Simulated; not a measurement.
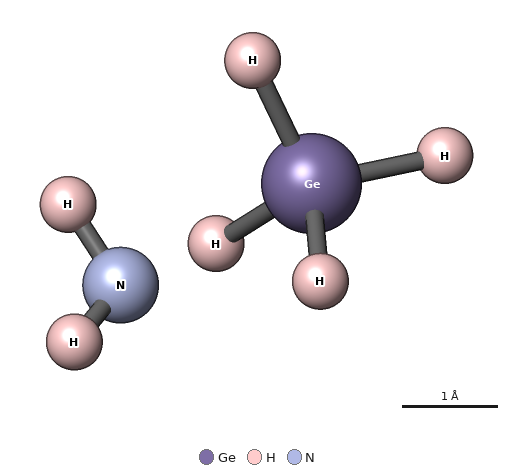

The structure as given in the input (ball-and-stick view, seen at a tilt). Sticks mark near contacts. Bond lengths as drawn: Ge–H 1.53 to 1.73 Å and H–N 1.01 Å.

## Run report: GeNH6, molecular dynamics (part 1 of 3)

GeNH6, multiplicity 2, computed with UHF/def2-SVP.

It belongs to a series of runs on one base structure; here: dynamics from the highest image of the converged band.

## Input
```yaml
crystal:
  periodic: [false, false, false]
  atoms:
    - { symbol: Ge, position_ang: [-0.03751, 0.042058, 0.138541] }
    - { symbol: H, position_ang: [-0.266685, 0.228651, 1.844057] }
    - { symbol: H, position_ang: [1.46664, 0.036435, -0.178256] }
    - { symbol: H, position_ang: [-0.715102, 1.197081, -0.610758] }
    - { symbol: H, position_ang: [-0.646753, -1.295011, -0.311133] }
    - { symbol: "N", position_ang: [-0.242105, 0.190279, 3.214595] }
    - { symbol: H, position_ang: [-0.293396, -0.814527, 3.339677] }
    - { symbol: H, position_ang: [0.736511, 0.415035, 3.354677] }
magnetization:
  spin_polarized: true
  initial_magnetization: 1
basis:
  gaussian: { orbitals: def2-SVP }
hamiltonian:
  xc: hf
md:
  timestep: 0.5
  n_steps: 200
  ensemble: nve
  temperature: 100.0
  initial_velocities: maxwell_boltzmann
  seed: 8942
```

Launched with:
```bash
dft run input.yaml --threads 2 --pin off --max-ram 3072MiB --backend cpu --events-out ev --progress --plain --runs-dir out
```

## Log
```
Engine: dft, x86_64-unknown-linux-gnu
Functional definition: HF
  exchange = exact_x
  correlation = 0
837 factors; integrals over basis functions are off by at most 3.6e-4 eV
mean field evaluation 1: about -58036.5539 eV, gradient 2.0e1 eV
mean field evaluation 2: about -58036.5547 eV, gradient 2.0e1 eV
mean field evaluation 4: about -58038.9750 eV, gradient 2.7e0 eV
mean field evaluation 8: about -58039.1460 eV, gradient 1.7e-1 eV
mean field evaluation 16: about -58029.4078 eV, gradient 2.0e1 eV
mean field evaluation 32: about -58039.1458 eV, gradient 9.3e-2 eV
mean field -58039.14752142 eV, -2132.8993310651 hartree, gradient 1.5e-5 eV, S^2 0.794639; 0 other end points of the search recorded, 0 dependent functions left out
the calculation of the forces begins
reference -58039.14752142 eV, -2132.8993310651 hartree; 23, 22 occupied and 53, 54 virtual orbitals, 837 factors
md step     0: t =     0.00 fs  T =   100.0 K  F+E_penalty+E_count = -58039.14752142 eV  E_kin = 0.077556 eV  conserved = -58039.06996542 eV  (60 SCF iters)
these checks for a lower state are left out or cut short: starts, cluster_reference, orbital_swaps, neighbouring_geometries, increment
837 factors; integrals over basis functions are off by at most 3.6e-4 eV
mean field -58039.14503373 eV, -2132.8992396440 hartree, gradient 2.6e-5 eV, S^2 0.794286; 0 other end points of the search recorded, 0 dependent functions left out
the calculation of the forces begins
reference -58039.14503373 eV, -2132.8992396440 hartree; 23, 22 occupied and 53, 54 virtual orbitals, 837 factors
md step     1: t =     0.50 fs  T =    96.8 K  F+E_penalty+E_count = -58039.14503373 eV  E_kin = 0.075101 eV  conserved = -58039.06993309 eV  (31 SCF iters)
[... from here on the SCF iterations and repeated set-up lines of each step are left out, up to the last step ...]
md step     2: t =     1.00 fs  T =    88.1 K  F+E_penalty+E_count = -58039.13817769 eV  E_kin = 0.068348 eV  conserved = -58039.06982991 eV  (31 SCF iters)
md step     3: t =     1.50 fs  T =    76.0 K  F+E_penalty+E_count = -58039.12861153 eV  E_kin = 0.058926 eV  conserved = -58039.06968570 eV  (31 SCF iters)
md step     4: t =     2.00 fs  T =    63.3 K  F+E_penalty+E_count = -58039.11863413 eV  E_kin = 0.049095 eV  conserved = -58039.06953934 eV  (31 SCF iters)
md step     5: t =     2.50 fs  T =    53.1 K  F+E_penalty+E_count = -58039.11057394 eV  E_kin = 0.041147 eV  conserved = -58039.06942680 eV  (31 SCF iters)
md step     6: t =     3.00 fs  T =    47.5 K  F+E_penalty+E_count = -58039.10622274 eV  E_kin = 0.036851 eV  conserved = -58039.06937131 eV  (31 SCF iters)
md step     7: t =     3.50 fs  T =    47.8 K  F+E_penalty+E_count = -58039.10647085 eV  E_kin = 0.037093 eV  conserved = -58039.06937743 eV  (31 SCF iters)
md step     8: t =     4.00 fs  T =    53.9 K  F+E_penalty+E_count = -58039.11124632 eV  E_kin = 0.041818 eV  conserved = -58039.06942881 eV  (32 SCF iters)
md step     9: t =     4.50 fs  T =    64.8 K  F+E_penalty+E_count = -58039.11977825 eV  E_kin = 0.050284 eV  conserved = -58039.06949430 eV  (31 SCF iters)
md step    10: t =     5.00 fs  T =    79.4 K  F+E_penalty+E_count = -58039.13108321 eV  E_kin = 0.061541 eV  conserved = -58039.06954185 eV  (31 SCF iters)
md step    11: t =     5.50 fs  T =    96.6 K  F+E_penalty+E_count = -58039.14446360 eV  E_kin = 0.074910 eV  conserved = -58039.06955371 eV  (30 SCF iters)
md step    12: t =     6.00 fs  T =   116.4 K  F+E_penalty+E_count = -58039.15977707 eV  E_kin = 0.090239 eV  conserved = -58039.06953802 eV  (30 SCF iters)
md step    13: t =     6.50 fs  T =   139.0 K  F+E_penalty+E_count = -58039.17732061 eV  E_kin = 0.107794 eV  conserved = -58039.06952699 eV  (30 SCF iters)
md step    14: t =     7.00 fs  T =   164.8 K  F+E_penalty+E_count = -58039.19736457 eV  E_kin = 0.127804 eV  conserved = -58039.06956096 eV  (30 SCF iters)
md step    15: t =     7.50 fs  T =   193.3 K  F+E_penalty+E_count = -58039.21956218 eV  E_kin = 0.149892 eV  conserved = -58039.06966986 eV  (30 SCF iters)
md step    16: t =     8.00 fs  T =   222.6 K  F+E_penalty+E_count = -58039.24251844 eV  E_kin = 0.172656 eV  conserved = -58039.06986223 eV  (31 SCF iters)
md step    17: t =     8.50 fs  T =   249.6 K  F+E_penalty+E_count = -58039.26370673 eV  E_kin = 0.193590 eV  conserved = -58039.07011702 eV  (32 SCF iters)
md step    18: t =     9.00 fs  T =   270.0 K  F+E_penalty+E_count = -58039.27980217 eV  E_kin = 0.209414 eV  conserved = -58039.07038832 eV  (31 SCF iters)
md step    19: t =     9.50 fs  T =   279.5 K  F+E_penalty+E_count = -58039.28739192 eV  E_kin = 0.216785 eV  conserved = -58039.07060716 eV  (32 SCF iters)
md step    20: t =    10.00 fs  T =   275.1 K  F+E_penalty+E_count = -58039.28401448 eV  E_kin = 0.213326 eV  conserved = -58039.07068837 eV  (31 SCF iters)
md step    21: t =    10.50 fs  T =   256.4 K  F+E_penalty+E_count = -58039.26940653 eV  E_kin = 0.198854 eV  conserved = -58039.07055255 eV  (32 SCF iters)
md step    22: t =    11.00 fs  T =   227.5 K  F+E_penalty+E_count = -58039.24661620 eV  E_kin = 0.176449 eV  conserved = -58039.07016692 eV  (30 SCF iters)
md step    23: t =    11.50 fs  T =   197.0 K  F+E_penalty+E_count = -58039.22235492 eV  E_kin = 0.152758 eV  conserved = -58039.06959695 eV  (31 SCF iters)
md step    24: t =    12.00 fs  T =   176.4 K  F+E_penalty+E_count = -58039.20586968 eV  E_kin = 0.136844 eV  conserved = -58039.06902575 eV  (32 SCF iters)
md step    25: t =    12.50 fs  T =   177.2 K  F+E_penalty+E_count = -58039.20612205 eV  E_kin = 0.137426 eV  conserved = -58039.06869629 eV  (31 SCF iters)
md step    26: t =    13.00 fs  T =   205.5 K  F+E_penalty+E_count = -58039.22816748 eV  E_kin = 0.159383 eV  conserved = -58039.06878441 eV  (30 SCF iters)
md step    27: t =    13.50 fs  T =   259.6 K  F+E_penalty+E_count = -58039.27059918 eV  E_kin = 0.201317 eV  conserved = -58039.06928224 eV  (30 SCF iters)
md step    28: t =    14.00 fs  T =   329.7 K  F+E_penalty+E_count = -58039.32570631 eV  E_kin = 0.255713 eV  conserved = -58039.06999356 eV  (30 SCF iters)
md step    29: t =    14.50 fs  T =   402.0 K  F+E_penalty+E_count = -58039.38239883 eV  E_kin = 0.311749 eV  conserved = -58039.07064981 eV  (31 SCF iters)
md step    30: t =    15.00 fs  T =   463.1 K  F+E_penalty+E_count = -58039.43023081 eV  E_kin = 0.359177 eV  conserved = -58039.07105358 eV  (31 SCF iters)
md step    31: t =    15.50 fs  T =   504.5 K  F+E_penalty+E_count = -58039.46243819 eV  E_kin = 0.391289 eV  conserved = -58039.07114883 eV  (31 SCF iters)
md step    32: t =    16.00 fs  T =   523.4 K  F+E_penalty+E_count = -58039.47691599 eV  E_kin = 0.405918 eV  conserved = -58039.07099781 eV  (31 SCF iters)
md step    33: t =    16.50 fs  T =   521.8 K  F+E_penalty+E_count = -58039.47541710 eV  E_kin = 0.404709 eV  conserved = -58039.07070841 eV  (31 SCF iters)
md step    34: t =    17.00 fs  T =   504.9 K  F+E_penalty+E_count = -58039.46198730 eV  E_kin = 0.391612 eV  conserved = -58039.07037506 eV  (30 SCF iters)
md step    35: t =    17.50 fs  T =   479.0 K  F+E_penalty+E_count = -58039.44154252 eV  E_kin = 0.371489 eV  conserved = -58039.07005328 eV  (31 SCF iters)
md step    36: t =    18.00 fs  T =   450.3 K  F+E_penalty+E_count = -58039.41898770 eV  E_kin = 0.349222 eV  conserved = -58039.06976616 eV  (31 SCF iters)
md step    37: t =    18.50 fs  T =   424.6 K  F+E_penalty+E_count = -58039.39880457 eV  E_kin = 0.329280 eV  conserved = -58039.06952410 eV  (50 SCF iters)
md step    38: t =    19.00 fs  T =   406.8 K  F+E_penalty+E_count = -58039.38484545 eV  E_kin = 0.315510 eV  conserved = -58039.06933535 eV  (32 SCF iters)
md step    39: t =    19.50 fs  T =   400.9 K  F+E_penalty+E_count = -58039.38014646 eV  E_kin = 0.310934 eV  conserved = -58039.06921280 eV  (32 SCF iters)
md step    40: t =    20.00 fs  T =   409.4 K  F+E_penalty+E_count = -58039.38669691 eV  E_kin = 0.317528 eV  conserved = -58039.06916929 eV  (33 SCF iters)
md step    41: t =    20.50 fs  T =   433.2 K  F+E_penalty+E_count = -58039.40521709 eV  E_kin = 0.336003 eV  conserved = -58039.06921399 eV  (34 SCF iters)
md step    42: t =    21.00 fs  T =   471.5 K  F+E_penalty+E_count = -58039.43500711 eV  E_kin = 0.365658 eV  conserved = -58039.06934899 eV  (32 SCF iters)
md step    43: t =    21.50 fs  T =   521.4 K  F+E_penalty+E_count = -58039.47391793 eV  E_kin = 0.404350 eV  conserved = -58039.06956745 eV  (33 SCF iters)
md step    44: t =    22.00 fs  T =   578.5 K  F+E_penalty+E_count = -58039.51847782 eV  E_kin = 0.448626 eV  conserved = -58039.06985219 eV  (33 SCF iters)
md step    45: t =    22.50 fs  T =   637.0 K  F+E_penalty+E_count = -58039.56419568 eV  E_kin = 0.494022 eV  conserved = -58039.07017395 eV  (32 SCF iters)
md step    46: t =    23.00 fs  T =   690.5 K  F+E_penalty+E_count = -58039.60605397 eV  E_kin = 0.535559 eV  conserved = -58039.07049468 eV  (32 SCF iters)
md step    47: t =    23.50 fs  T =   732.9 K  F+E_penalty+E_count = -58039.63915966 eV  E_kin = 0.568393 eV  conserved = -58039.07076620 eV  (30 SCF iters)
md step    48: t =    24.00 fs  T =   758.9 K  F+E_penalty+E_count = -58039.65951563 eV  E_kin = 0.588579 eV  conserved = -58039.07093673 eV  (31 SCF iters)
md step    49: t =    24.50 fs  T =   765.7 K  F+E_penalty+E_count = -58039.66483651 eV  E_kin = 0.593882 eV  conserved = -58039.07095463 eV  (30 SCF iters)
md step    50: t =    25.00 fs  T =   753.7 K  F+E_penalty+E_count = -58039.65533061 eV  E_kin = 0.584554 eV  conserved = -58039.07077666 eV  (30 SCF iters)
md step    51: t =    25.50 fs  T =   727.1 K  F+E_penalty+E_count = -58039.63429934 eV  E_kin = 0.563910 eV  conserved = -58039.07038973 eV  (30 SCF iters)
md step    52: t =    26.00 fs  T =   694.2 K  F+E_penalty+E_count = -58039.60823553 eV  E_kin = 0.538394 eV  conserved = -58039.06984120 eV  (30 SCF iters)
md step    53: t =    26.50 fs  T =   666.2 K  F+E_penalty+E_count = -58039.58597242 eV  E_kin = 0.516709 eV  conserved = -58039.06926357 eV  (31 SCF iters)
md step    54: t =    27.00 fs  T =   654.7 K  F+E_penalty+E_count = -58039.57659505 eV  E_kin = 0.507745 eV  conserved = -58039.06885049 eV  (30 SCF iters)
md step    55: t =    27.50 fs  T =   667.6 K  F+E_penalty+E_count = -58039.58651579 eV  E_kin = 0.517744 eV  conserved = -58039.06877177 eV  (30 SCF iters)
md step    56: t =    28.00 fs  T =   706.4 K  F+E_penalty+E_count = -58039.61696152 eV  E_kin = 0.547887 eV  conserved = -58039.06907415 eV  (30 SCF iters)
md step    57: t =    28.50 fs  T =   765.4 K  F+E_penalty+E_count = -58039.66329236 eV  E_kin = 0.593646 eV  conserved = -58039.06964641 eV  (30 SCF iters)
md step    58: t =    29.00 fs  T =   833.4 K  F+E_penalty+E_count = -58039.71663762 eV  E_kin = 0.646355 eV  conserved = -58039.07028300 eV  (30 SCF iters)
md step    59: t =    29.50 fs  T =   897.6 K  F+E_penalty+E_count = -58039.76695216 eV  E_kin = 0.696160 eV  conserved = -58039.07079251 eV  (30 SCF iters)
md step    60: t =    30.00 fs  T =   947.5 K  F+E_penalty+E_count = -58039.80593666 eV  E_kin = 0.734866 eV  conserved = -58039.07107074 eV  (30 SCF iters)
md step    61: t =    30.50 fs  T =   976.9 K  F+E_penalty+E_count = -58039.82872016 eV  E_kin = 0.757612 eV  conserved = -58039.07110818 eV  (31 SCF iters)
md step    62: t =    31.00 fs  T =   984.1 K  F+E_penalty+E_count = -58039.83414297 eV  E_kin = 0.763191 eV  conserved = -58039.07095245 eV  (30 SCF iters)
md step    63: t =    31.50 fs  T =   971.5 K  F+E_penalty+E_count = -58039.82413363 eV  E_kin = 0.753466 eV  conserved = -58039.07066792 eV  (31 SCF iters)
md step    64: t =    32.00 fs  T =   944.4 K  F+E_penalty+E_count = -58039.80277124 eV  E_kin = 0.732459 eV  conserved = -58039.07031273 eV  (31 SCF iters)
md step    65: t =    32.50 fs  T =   909.6 K  F+E_penalty+E_count = -58039.77538823 eV  E_kin = 0.705452 eV  conserved = -58039.06993607 eV  (31 SCF iters)
md step    66: t =    33.00 fs  T =   874.5 K  F+E_penalty+E_count = -58039.74778160 eV  E_kin = 0.678200 eV  conserved = -58039.06958172 eV  (31 SCF iters)
md step    67: t =    33.50 fs  T =   846.1 K  F+E_penalty+E_count = -58039.72546544 eV  E_kin = 0.656169 eV  conserved = -58039.06929690 eV  (31 SCF iters)
md step    68: t =    34.00 fs  T =   830.1 K  F+E_penalty+E_count = -58039.71289804 eV  E_kin = 0.643772 eV  conserved = -58039.06912571 eV  (31 SCF iters)
md step    69: t =    34.50 fs  T =   830.0 K  F+E_penalty+E_count = -58039.71277205 eV  E_kin = 0.643677 eV  conserved = -58039.06909542 eV  (30 SCF iters)
md step    70: t =    35.00 fs  T =   846.3 K  F+E_penalty+E_count = -58039.72557040 eV  E_kin = 0.656366 eV  conserved = -58039.06920452 eV  (49 SCF iters)
md step    71: t =    35.50 fs  T =   877.0 K  F+E_penalty+E_count = -58039.74958056 eV  E_kin = 0.680160 eV  conserved = -58039.06942013 eV  (31 SCF iters)
md step    72: t =    36.00 fs  T =   917.7 K  F+E_penalty+E_count = -58039.78139757 eV  E_kin = 0.711707 eV  conserved = -58039.06969107 eV  (31 SCF iters)
md step    73: t =    36.50 fs  T =   962.9 K  F+E_penalty+E_count = -58039.81671957 eV  E_kin = 0.746750 eV  conserved = -58039.06996920 eV  (32 SCF iters)
md step    74: t =    37.00 fs  T =  1006.9 K  F+E_penalty+E_count = -58039.85112035 eV  E_kin = 0.780897 eV  conserved = -58039.07022383 eV  (31 SCF iters)
md step    75: t =    37.50 fs  T =  1044.6 K  F+E_penalty+E_count = -58039.88056282 eV  E_kin = 0.810119 eV  conserved = -58039.07044424 eV  (30 SCF iters)
md step    76: t =    38.00 fs  T =  1071.5 K  F+E_penalty+E_count = -58039.90161686 eV  E_kin = 0.830988 eV  conserved = -58039.07062919 eV  (31 SCF iters)
md step    77: t =    38.50 fs  T =  1084.1 K  F+E_penalty+E_count = -58039.91153971 eV  E_kin = 0.840773 eV  conserved = -58039.07076669 eV  (31 SCF iters)
md step    78: t =    39.00 fs  T =  1080.1 K  F+E_penalty+E_count = -58039.90847638 eV  E_kin = 0.837652 eV  conserved = -58039.07082452 eV  (30 SCF iters)
md step    79: t =    39.50 fs  T =  1058.8 K  F+E_penalty+E_count = -58039.89194473 eV  E_kin = 0.821193 eV  conserved = -58039.07075179 eV  (30 SCF iters)
md step    80: t =    40.00 fs  T =  1022.6 K  F+E_penalty+E_count = -58039.86356494 eV  E_kin = 0.793064 eV  conserved = -58039.07050076 eV  (31 SCF iters)
md step    81: t =    40.50 fs  T =   976.9 K  F+E_penalty+E_count = -58039.82769678 eV  E_kin = 0.757630 eV  conserved = -58039.07006654 eV  (31 SCF iters)
md step    82: t =    41.00 fs  T =   930.8 K  F+E_penalty+E_count = -58039.79141252 eV  E_kin = 0.721891 eV  conserved = -58039.06952182 eV  (31 SCF iters)
md step    83: t =    41.50 fs  T =   895.2 K  F+E_penalty+E_count = -58039.76330572 eV  E_kin = 0.694285 eV  conserved = -58039.06902044 eV  (30 SCF iters)
md step    84: t =    42.00 fs  T =   879.9 K  F+E_penalty+E_count = -58039.75114145 eV  E_kin = 0.682398 eV  conserved = -58039.06874371 eV  (30 SCF iters)
md step    85: t =    42.50 fs  T =   890.1 K  F+E_penalty+E_count = -58039.75915494 eV  E_kin = 0.690345 eV  conserved = -58039.06881018 eV  (30 SCF iters)
md step    86: t =    43.00 fs  T =   924.6 K  F+E_penalty+E_count = -58039.78629879 eV  E_kin = 0.717089 eV  conserved = -58039.06920949 eV  (30 SCF iters)
md step    87: t =    43.50 fs  T =   975.5 K  F+E_penalty+E_count = -58039.82638832 eV  E_kin = 0.756579 eV  conserved = -58039.06980955 eV  (30 SCF iters)
md step    88: t =    44.00 fs  T =  1031.0 K  F+E_penalty+E_count = -58039.87006082 eV  E_kin = 0.799636 eV  conserved = -58039.07042482 eV  (30 SCF iters)
md step    89: t =    44.50 fs  T =  1078.8 K  F+E_penalty+E_count = -58039.90756663 eV  E_kin = 0.836670 eV  conserved = -58039.07089675 eV  (28 SCF iters)
```

Run time: the run behind this (8 atoms in its input) needed 3 min of wall time on 2 threads of Intel Xeon Platinum 8488C (Sapphire Rapids), with a peak memory of 0.21 GiB. The host was shared, and the program was a development build.
